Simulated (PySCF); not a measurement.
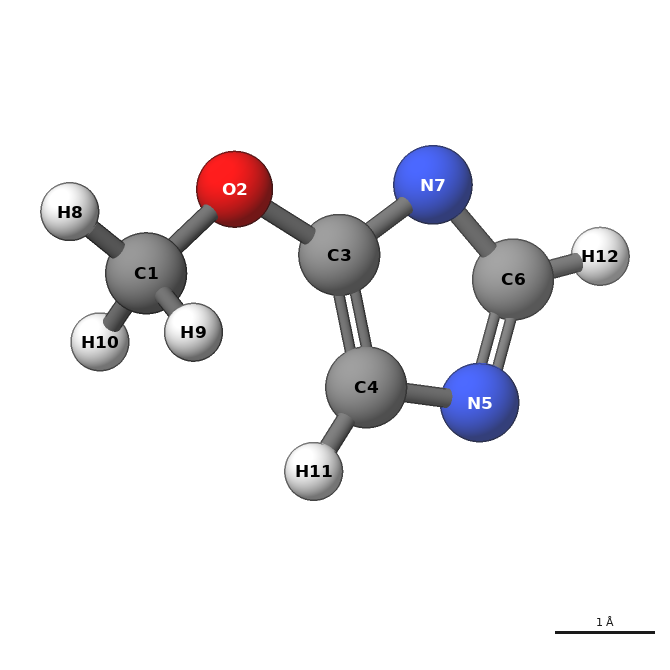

The view is orthographic, and the bar gives the scale. The species has charge −1 and is a spin singlet. Geometry: an end point of a reaction path computed with GFN2-xTB.

Write Cartesian coordinates in Å in the frame of the picture: x to the right, y up, z towards the viewer, origin at the mean of the atomic positions.

```xyz
12
C4H5N2O
C   -1.72   0.26   1.07
O   -0.82   1.11   0.45
C    0.24   0.45  -0.18
C    0.51  -0.90  -0.27
N    1.66  -1.05  -0.99
C    2.00   0.20  -1.28
N    1.19   1.16  -0.83
H   -2.50   0.89   1.52
H   -1.24  -0.34   1.86
H   -2.19  -0.44   0.36
H   -0.02  -1.75   0.12
H    2.89   0.43  -1.85
```

The PBE0/pcSseg-1 NMR shielding run behind this (12 atoms in its input) took 11 s on one thread of Arm Neoverse V2, with a peak memory of 0.77 GiB. The host was shared with other jobs, which can slow a run.
